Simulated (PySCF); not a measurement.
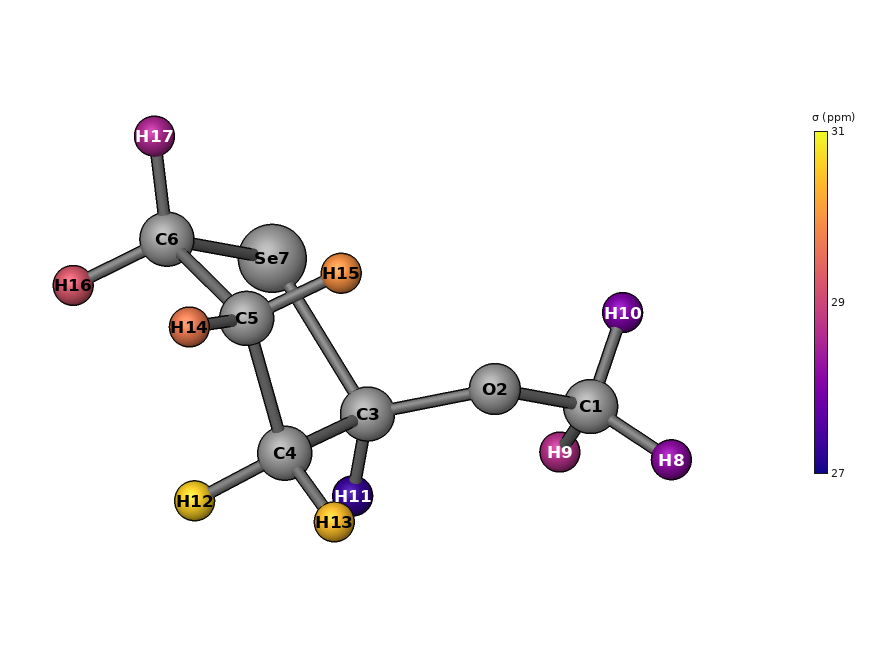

Atoms are coloured by their isotropic NMR shieldings (H only, the others grey). Geometry: a frame of a GFN2-xTB molecular-dynamics simulation, not a minimum. Method: GIAO PBE0/pcSseg-1 NMR shielding, non-relativistic, gas phase (PySCF 2.14.0).

Which H atom is the most shielded (lowest chemical shift)?

H12 (30.62 ppm).

Which H atom is the least shielded (highest chemical shift)?

H11 (27.31 ppm).

How wide is the range of H shifts?

3.31 ppm.

Give the isotropic NMR shieldings of the H atoms atom by atom.

```json
{"atom": "H8", "σ (ppm)": "28.19"}
{"atom": "H9", "σ (ppm)": "28.69"}
{"atom": "H10", "σ (ppm)": "28.01"}
{"atom": "H11", "σ (ppm)": "27.31"}
{"atom": "H12", "σ (ppm)": "30.62"}
{"atom": "H13", "σ (ppm)": "30.45"}
{"atom": "H14", "σ (ppm)": "29.69"}
{"atom": "H15", "σ (ppm)": "29.96"}
{"atom": "H16", "σ (ppm)": "29.25"}
{"atom": "H17", "σ (ppm)": "28.58"}
```

Run time: the PBE0/pcSseg-1 NMR shielding run behind this (17 atoms in its input) took 82 s of wall time on one thread (processor not recorded).
